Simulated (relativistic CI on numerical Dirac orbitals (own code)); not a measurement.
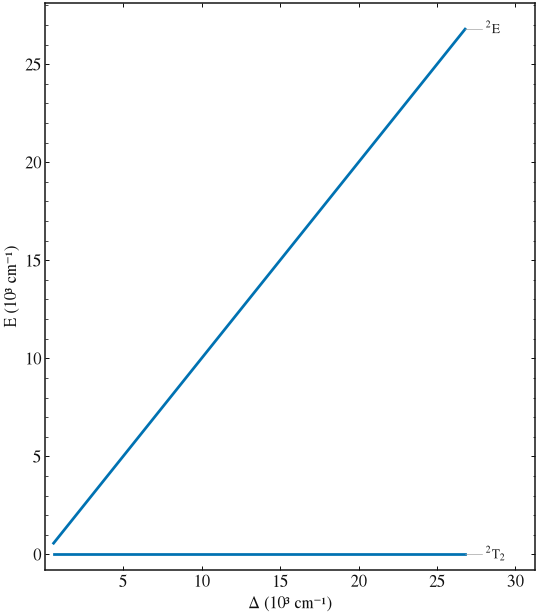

Term energies above the ground term against the cubic field splitting, with B = 570 cm⁻¹, C = 2,130 cm⁻¹. Parametric ligand-field model of a d shell (Racah B and C, crystal field, no spin-orbit coupling), computed by exact diagonalisation. Parity subscripts are left off.

### For which dⁿ configuration and site is this Tanabe–Sugano diagram drawn?

d¹ in an octahedral field (d⁹ in a tetrahedral field gives the same diagram). The ground term is ²T₂ over the whole range. At Δ = 10,830 cm⁻¹ the lowest spin-allowed transitions from ²T₂ go to ²E at 10,800 cm⁻¹ (923 nm).
